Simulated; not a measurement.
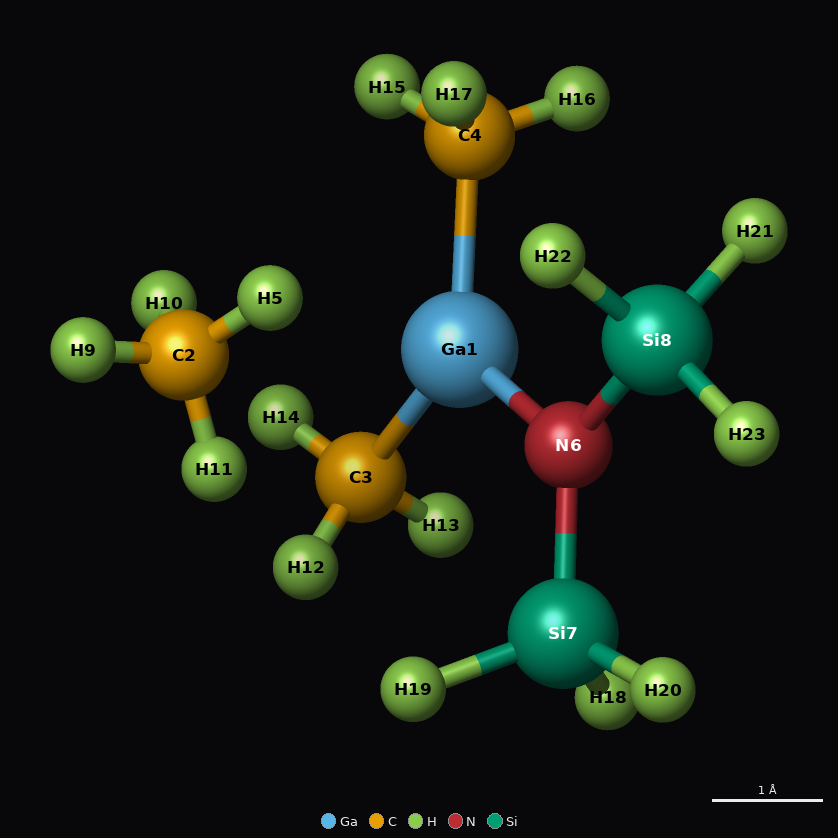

Computed geometry: PBE0-D4/def2-TZVP optimisation. No frequency run is at hand to confirm it as a minimum.

Give these bond angles: Ga1–C3–H12, Ga1–C3–H14, Ga1–C4–H15, Ga1–C4–H16, Ga1–N6–Si8, C3–Ga1–C4, C3–Ga1–N6, N6–Si7–H18, N6–Si7–H20, N6–Si8–H21, N6–Si8–H23, Si7–N6–Si8.

```csv
angle,degrees
Ga1–C3–H12,111.1
Ga1–C3–H14,111.4
Ga1–C4–H15,111.4
Ga1–C4–H16,110.0
Ga1–N6–Si8,118.1
C3–Ga1–C4,129.1
C3–Ga1–N6,115.4
N6–Si7–H18,111.3
N6–Si7–H20,110.4
N6–Si8–H21,111.2
N6–Si8–H23,110.4
Si7–N6–Si8,123.7
```

The PBE0-D4/def2-TZVP run behind this took 3.7 min of wall time on one NVIDIA H100 GPU, with 4 threads of AMD EPYC 7R13. Shared host and GPU; development build.
